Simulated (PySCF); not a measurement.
# C₇H₁₀: runs on many settings, part 2 of 2

PySCF 2.14.0. Atoms count from 0. Earlier steps stand in the parts before.

## Step 6: Indirect couplings: BLYP/6-31G-J

Job settings and geometry (Å):

```
{"job": {"kind": "j", "xc": "BLYP", "basis": "6-31G-J", "scf": {"aux": "def2-qzvpp-jkfit", "guess": "atom"}}, "charge": 0, "multiplicity": 1}
C      2.333814     0.875476     1.409299
C      1.354303     0.623387     0.768548
C      0.170775     0.297093     0.004722
C     -0.264510     1.495786    -0.832156
C     -0.976306    -0.331274     0.835660
C     -1.003162    -1.534035    -0.118017
C      0.271285    -1.021158    -0.803299
H      3.191809     1.101710     1.968932
H      0.528344     1.783473    -1.520593
H     -0.485948     2.345380    -0.188560
H     -1.155603     1.248771    -1.405299
H     -1.886133     0.264105     0.877630
H     -0.673878    -0.587321     1.849320
H     -1.870673    -1.544081    -0.775203
H     -0.915080    -2.507524     0.359558
H      0.214816    -0.897237    -1.883032
H      1.159151    -1.600521    -0.557419
```

Method: BLYP/6-31G-J indirect spin-spin coupling, non-relativistic, gas phase.

What it wrote:

```text
final grid: 132176 points
cycle   1  E = -271.9675762510  dE =  1.831e+00  |g| = 1.387e+00  |ddm| = 4.522e+00
cycle   2  E = -271.3221520815  dE =  6.454e-01  |g| = 2.016e+00  |ddm| = 4.500e+00
cycle   3  E = -272.4275218552  dE = -1.105e+00  |g| = 5.238e-01  |ddm| = 3.606e+00
cycle   4  E = -272.4892544947  dE = -6.173e-02  |g| = 2.446e-01  |ddm| = 7.687e-01
cycle   5  E = -272.5025859291  dE = -1.333e-02  |g| = 7.398e-02  |ddm| = 3.245e-01
cycle   6  E = -272.5040052006  dE = -1.419e-03  |g| = 1.096e-02  |ddm| = 1.077e-01
cycle   7  E = -272.5040340046  dE = -2.880e-05  |g| = 4.398e-03  |ddm| = 1.663e-02
cycle   8  E = -272.5040388520  dE = -4.847e-06  |g| = 6.408e-04  |ddm| = 6.024e-03
cycle   9  E = -272.5040389571  dE = -1.051e-07  |g| = 2.131e-04  |ddm| = 1.301e-03
cycle  10  E = -272.5040389682  dE = -1.114e-08  |g| = 4.944e-05  |ddm| = 3.518e-04
cycle  11  E = -272.5040389689  dE = -6.360e-10  |g| = 8.206e-06  |ddm| = 9.090e-05
converged SCF energy = -272.5040389689

Indirect spin-spin couplings (Hz)
  i      j    bonds     total        FC       PSO       DSO        SD
  0 C    1 C    1    188.109   183.166     4.805     0.138         -
  0 C    2 C    2     12.430    12.806    -0.272    -0.104         -
  0 C    3 C    3      1.534     1.662    -0.068    -0.061         -
  0 C    4 C    3      2.140     2.001     0.192    -0.053         -
  0 C    5 C    4      0.172     0.238     0.002    -0.067         -
  0 C    6 C    3      2.140     2.000     0.193    -0.053         -
  0 C    7 H    1    271.843   271.590    -0.369     0.621         -
  0 C   10 H    4      1.256     1.434     0.220    -0.398         -
  0 C   11 H    4      0.246     0.332     0.215    -0.302         -
  0 C   12 H    4      0.166     0.241    -0.044    -0.031         -
  0 C   13 H    5     -0.215    -0.050     0.170    -0.334         -
  0 C   14 H    5      0.313     0.407     0.099    -0.194         -
  0 C   15 H    4      0.245     0.332     0.216    -0.302         -
  0 C   16 H    4      0.168     0.243    -0.043    -0.031         -
  1 C    2 C    1     71.456    73.048    -1.905     0.314         -
  1 C    3 C    2      0.208     0.179    -0.010     0.040         -
  1 C    4 C    2     -2.126    -1.999    -0.168     0.041         -
  1 C    5 C    3      4.948     4.915     0.071    -0.039         -
  1 C    6 C    2     -2.123    -1.996    -0.168     0.041         -
  1 C    7 H    2     50.833    48.114     3.861    -1.142         -
  1 C    8 H    3      3.154     3.018    -0.007     0.143         -
  1 C    9 H    3      3.162     3.026    -0.007     0.143         -
  1 C   10 H    3     12.382    12.543     0.222    -0.383         -
  1 C   11 H    3      2.913     3.025     0.106    -0.218         -
  1 C   12 H    3      7.938     7.699    -0.047     0.286         -
  1 C   13 H    4     -0.651    -0.517     0.215    -0.349         -
  1 C   14 H    4      0.908     0.960     0.108    -0.160         -
  1 C   15 H    3      2.906     3.018     0.106    -0.218         -
  1 C   16 H    3      7.945     7.706    -0.047     0.287         -
  2 C    3 C    1     32.686    32.752    -0.327     0.260         -
  2 C    4 C    1     25.615    24.216     1.115     0.284         -
  2 C    5 C    2     -6.535    -6.530    -0.082     0.077         -
  2 C    6 C    1     25.589    24.189     1.117     0.284         -
  2 C    7 H    3      2.689     3.022     0.075    -0.408         -
  2 C    8 H    2     -3.575    -3.695     0.080     0.039         -
  2 C    9 H    2     -3.583    -3.702     0.080     0.039         -
  2 C   10 H    2     -3.085    -3.177     0.041     0.052         -
  2 C   11 H    2     -3.108    -3.446     0.345    -0.007         -
  2 C   12 H    2     -3.416    -3.689     0.257     0.016         -
  2 C   13 H    3      1.518     1.649     0.047    -0.178         -
  2 C   14 H    3      8.072     8.334     0.068    -0.329         -
  2 C   15 H    2     -3.116    -3.454     0.344    -0.006         -
  2 C   16 H    2     -3.431    -3.704     0.256     0.017         -
  3 C    4 C    2      0.200     0.268    -0.083     0.016         -
  3 C    5 C    3      0.603     0.588     0.045    -0.030         -
  3 C    6 C    2      0.205     0.272    -0.083     0.016         -
  3 C    7 H    4     -2.026    -1.798     0.044    -0.272         -
  3 C    8 H    1    138.291   136.412     1.061     0.818         -
  3 C    9 H    1    138.158   136.278     1.062     0.818         -
  3 C   10 H    1    135.438   133.474     1.116     0.848         -
  3 C   11 H    3      7.437     7.291    -0.013     0.158         -
  3 C   12 H    3      5.365     5.550     0.172    -0.357         -
  3 C   13 H    4     -0.181    -0.157     0.020    -0.044         -
  3 C   14 H    4     -0.914    -0.728     0.210    -0.396         -
  3 C   15 H    3      7.440     7.293    -0.013     0.159         -
  3 C   16 H    3      5.356     5.541     0.172    -0.357         -
  4 C    5 C    1     25.107    23.786     1.100     0.221         -
  4 C    6 C    2     -6.778    -6.753    -0.075     0.051         -
  4 C    7 H    4     -2.262    -2.115     0.100    -0.247         -
  4 C    8 H    3     11.516    11.721     0.203    -0.407         -
  4 C    9 H    3      3.632     3.608     0.007     0.017         -
  4 C   10 H    3      2.698     2.612    -0.023     0.109         -
  4 C   11 H    1    144.181   142.369     0.798     1.015         -
  4 C   12 H    1    145.450   143.655     0.776     1.019         -
  4 C   13 H    2     -3.604    -3.766     0.303    -0.141         -
  4 C   14 H    2     -3.107    -3.239     0.306    -0.174         -
  4 C   15 H    3      6.102     6.372     0.137    -0.406         -
  4 C   16 H    3      1.547     1.710     0.091    -0.254         -
  5 C    6 C    1     25.092    23.770     1.101     0.221         -
  5 C    8 H    4     -0.543    -0.424     0.181    -0.301         -
  5 C    9 H    4     -0.543    -0.424     0.181    -0.301         -
  5 C   10 H    4     -0.176    -0.276    -0.002     0.102         -
  5 C   11 H    2     -3.147    -3.312     0.344    -0.179         -
  5 C   12 H    2     -3.615    -3.807     0.337    -0.145         -
  5 C   13 H    1    141.352   139.426     0.970     0.956         -
  5 C   14 H    1    144.686   142.817     0.935     0.934         -
  5 C   15 H    2     -3.138    -3.303     0.344    -0.179         -
  5 C   16 H    2     -3.626    -3.819     0.337    -0.144         -
  6 C    7 H    4     -2.261    -2.114     0.100    -0.247         -
  6 C    8 H    3      3.648     3.624     0.007     0.017         -
  6 C    9 H    3     11.521    11.725     0.203    -0.407         -
  6 C   10 H    3      2.697     2.611    -0.023     0.108         -
  6 C   11 H    3      6.114     6.384     0.137    -0.407         -
  6 C   12 H    3      1.534     1.697     0.091    -0.255         -
  6 C   13 H    2     -3.622    -3.784     0.302    -0.140         -
  6 C   14 H    2     -3.095    -3.227     0.307    -0.175         -
  6 C   15 H    1    144.370   142.558     0.796     1.015         -
  6 C   16 H    1    145.452   143.657     0.775     1.019         -
  7 H    8 H    5     -0.518     0.101     0.151    -0.770         -
  7 H    9 H    5     -0.516     0.101     0.151    -0.769         -
  7 H   10 H    5     -1.167    -0.318     0.478    -1.327         -
  7 H   11 H    5     -0.759    -0.036     0.373    -1.096         -
  7 H   12 H    5     -0.357     0.140     0.051    -0.547         -
  7 H   13 H    6     -0.750    -0.058     0.428    -1.120         -
  7 H   14 H    6     -0.492     0.004     0.245    -0.741         -
  7 H   15 H    5     -0.760    -0.036     0.373    -1.097         -
  7 H   16 H    5     -0.358     0.139     0.051    -0.549         -
  8 H    9 H    2    -15.569   -14.372     1.031    -2.227         -
  8 H   10 H    2    -14.530   -13.259     0.946    -2.217         -
  8 H   11 H    4     -0.505     0.333     0.676    -1.514         -
  8 H   12 H    4      0.561     1.501     0.822    -1.762         -
  8 H   13 H    5     -0.375     0.104     0.418    -0.898         -
  8 H   14 H    5     -0.824    -0.034     0.712    -1.502         -
  8 H   16 H    4     -0.730    -0.302     0.315    -0.743         -
  9 H   10 H    2    -14.594   -13.326     0.944    -2.211         -
  9 H   12 H    4     -0.730    -0.301     0.316    -0.744         -
  9 H   13 H    5     -0.376     0.104     0.419    -0.899         -
  9 H   14 H    5     -0.824    -0.034     0.712    -1.503         -
  9 H   15 H    4     -0.503     0.335     0.676    -1.514         -
  9 H   16 H    4      0.557     1.497     0.822    -1.762         -
 10 H   11 H    4      0.337    -0.269    -0.598     1.205         -
 10 H   12 H    4     -0.906    -0.016     0.692    -1.583         -
 10 H   13 H    5      0.759     0.114    -0.552     1.196         -
 10 H   14 H    5     -0.598     0.097     0.568    -1.263         -
 10 H   15 H    4      0.340    -0.267    -0.598     1.205         -
 10 H   16 H    4     -0.906    -0.014     0.693    -1.585         -
 11 H   12 H    2    -14.567   -13.510     0.927    -1.985         -
 11 H   13 H    3     12.681    12.619    -0.141     0.203         -
 11 H   14 H    3      3.828     5.028     0.754    -1.954         -
 11 H   15 H    4      1.355     2.161     0.650    -1.457         -
 11 H   16 H    4     -2.320    -1.046     0.963    -2.237         -
 12 H   13 H    3      8.769    10.199     0.891    -2.322         -
 12 H   14 H    3     13.050    12.979    -0.138     0.209         -
 12 H   15 H    4     -2.318    -1.045     0.963    -2.237         -
 12 H   16 H    4     -0.208     0.098     0.203    -0.509         -
 13 H   14 H    2    -14.581   -13.397     1.011    -2.195         -
 13 H   15 H    3     12.669    12.603    -0.143     0.208         -
 13 H   16 H    3      8.743    10.174     0.891    -2.322         -
 14 H   15 H    3      3.822     5.023     0.755    -1.956         -
 14 H   16 H    3     13.046    12.974    -0.137     0.209         -
 15 H   16 H    2    -14.454   -13.390     0.930    -1.994         -
```

It took 52 s on 1 thread, shared host.

Couplings of 1 Hz or more, nine at most for each number of bonds, with means over like pairs (isotopes 13C, 1H):

```csv
pair,bonds,J (Hz),Fermi contact (Hz),dihedral (°)
C0–H7,1,271.8,271.6,–
C0–C1,1,188.1,183.2,–
C4–H12,1,145.5,143.7,–
C5–H14,1,144.7,142.8,–
C4–H11,1,144.3,142.5,–
C5–H13,1,141.4,139.4,–
C3–H8,1,137.3,135.4,–
C1–C2,1,71.5,73.0,–
C2–C3,1,32.7,32.8,–
C1–H7,2,50.8,48.1,–
H8–H9,2,-14.9,-13.7,–
H13–H14,2,-14.6,-13.4,–
H11–H12,2,-14.5,-13.4,–
C0–C2,2,12.4,12.8,–
C4–C6,2,-6.8,-6.8,–
C2–C5,2,-6.5,-6.5,–
C5–H12,2,-3.6,-3.8,–
C4–H13,2,-3.6,-3.8,–
H12–H14,3,13.0,13.0,12
H11–H13,3,12.7,12.6,10
H12–H13,3,8.8,10.2,138
C2–H14,3,8.1,8.3,–
C1–H12,3,7.9,7.7,-9
C3–H11,3,7.4,7.3,-12
C1–H8,3,6.2,6.2,–
C4–H15,3,6.1,6.4,–
C4–H8,3,6.0,6.0,–
H11–H16,4,-2.3,-1.0,–
C4–H7,4,-2.3,-2.1,–
C3–H7,4,-2.0,-1.8,–
H11–H15,4,1.4,2.2,–
```

The spin-dipole term was not solved, so all couplings lack that part.

Joined with the shifts from before (PBE0/pcSseg-1, unscaled), the couplings predict the line list below for 500 MHz.

1H NMR δ 2.49 (m, 2H), 1.97 (m, 1H), 1.96 (m, 1H), 1.93 (m, 2H), 1.79 (s, 1H), 1.40 (s, 3H).

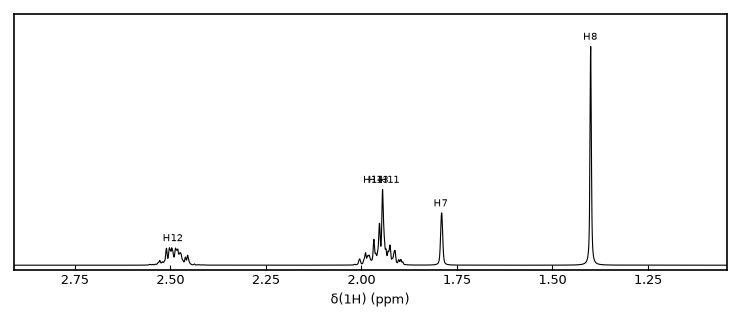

Simulated proton spectrum at 500 MHz, by exact diagonalisation of each spin system; lines 1.2 Hz wide, exchangeable protons uncoupled.

## Step 7: Run by run: NMR shifts

Shifts (ppm) of some atoms, chosen among heavy atoms and hydrogens apart, means over like atoms, with basis size and wall time:

```
           run    C1    C0    C4    C2    C5   H11    H7  functions  time
 PBE0/pcSseg-1  97.8  76.1  35.2  28.9  13.8  1.93  1.79        169  83 s
revPBE/pcseg-1  90.9  66.2  37.6  36.9  17.4  2.03  1.64        148  67 s
```

## Step 8: Results

This closing draws on all 2 parts.

```
                                                               quantity                                            value
13C shifts against TMS (PBE0/pcSseg-1, means over atoms taken as alike)           97.8, 76.1, 35.2, 30.4, 28.9, 13.8 ppm
 1H shifts against TMS (PBE0/pcSseg-1, means over atoms taken as alike)           2.49, 1.97, 1.96, 1.93, 1.79, 1.40 ppm
                                  surface potential, least and greatest                               -0.92 V and 1.20 V
                                        lowest singlet (PBE0/def2-SVPD)                      6.64 eV (187 nm), f = 0.000
                               brightest single state of those computed                      state 5, 7.22 eV, f = 0.071
                                                         lowest triplet                                          5.41 eV
                           largest coupling of the table (BLYP/6-31G-J)                          1J(C,H) C0–H7, 271.8 Hz
                                               range of the shift of C0                                 66.2 to 76.1 ppm
                                          property runs in this session  5, of which 1 failed and 0 gave unsound results
```

**Reading.** Single values in the summary come from the first run of each kind that ended normally (PBE0/pcSseg-1; PBE0/def2-SVPD; BLYP/6-31G-J), which need not be the best level. At PBE0/pcSseg-1: The largest span, 324 ppm, is at C1, where the paramagnetic term is -168 ppm. The first singlet state (HOMO−1→LUMO+1 0.66, HOMO→LUMO+2 0.12) lies at 6.64 eV and is dark; of the 6 states computed, the strongest absorption comes from states 4 to 5 together at 7.22 eV. The lowest triplet lies 1.23 eV below the lowest singlet (triplets in Tamm-Dancoff, singlets in full TDDFT). In the run at BLYP/6-31G-J, the largest coupling of the table is C0–H7, 271.8 Hz, of which the Fermi-contact term gives 271.6 Hz. Couplings across rotatable bonds belong to this one conformer; where others are populated, the observed values are averages. Across the 2 runs the shift of C0 moves most, between 66.2 (revPBE/pcseg-1) and 76.1 ppm (PBE0/pcSseg-1).
